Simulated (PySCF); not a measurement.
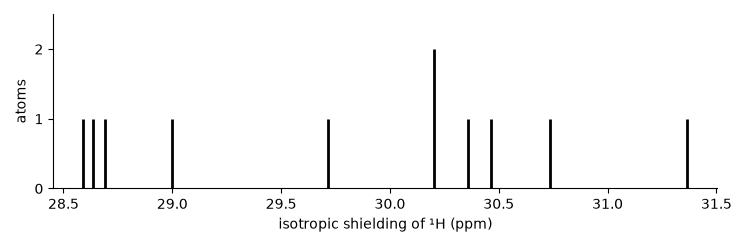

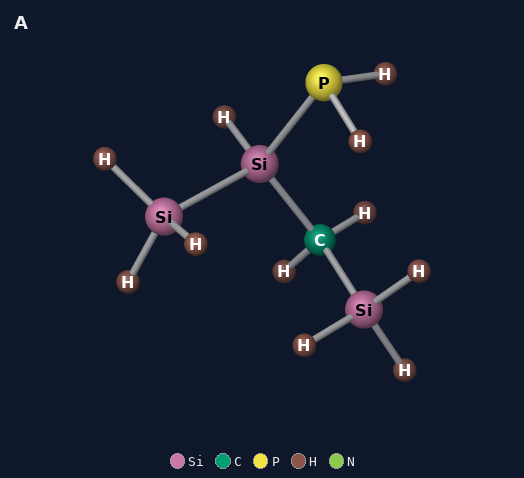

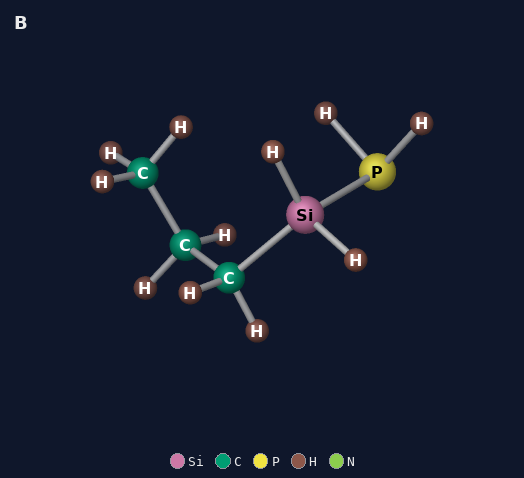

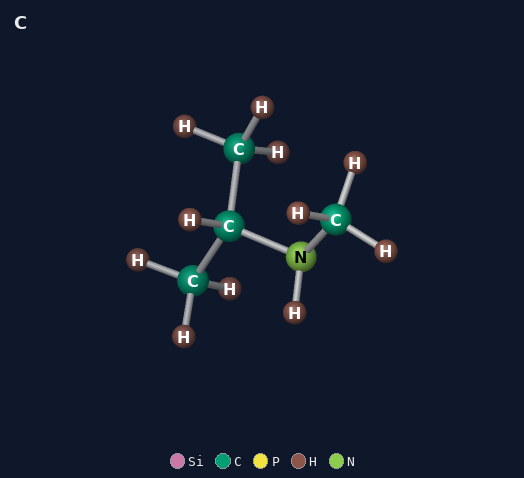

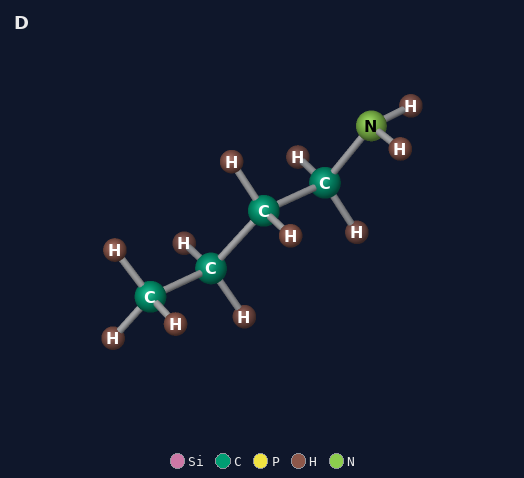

The sticks are computed shieldings of one of the molecules, for one fixed geometry (PBE0-D3(BJ)/def2-SVP) with near-equal lines merged to their mean. Low shielding means a high chemical shift. Method: GIAO BP86/pcSseg-1 NMR shielding, non-relativistic, gas phase (PySCF 2.14.0).

Which molecule gives this pattern?

Answer. C, `CNC(C)C`. Its 11 H atoms give lines at 28.59, 28.64, 28.69, 29.00, 29.71, 30.20 (2 atoms), 30.36, 30.47, 30.74, 31.37 ppm.

Run times: 4 timed runs behind this (BP86/pcSseg-1 NMR shielding; inputs of 16 atoms) needed 22 to 37 s of wall time each, on one thread (processor not recorded).
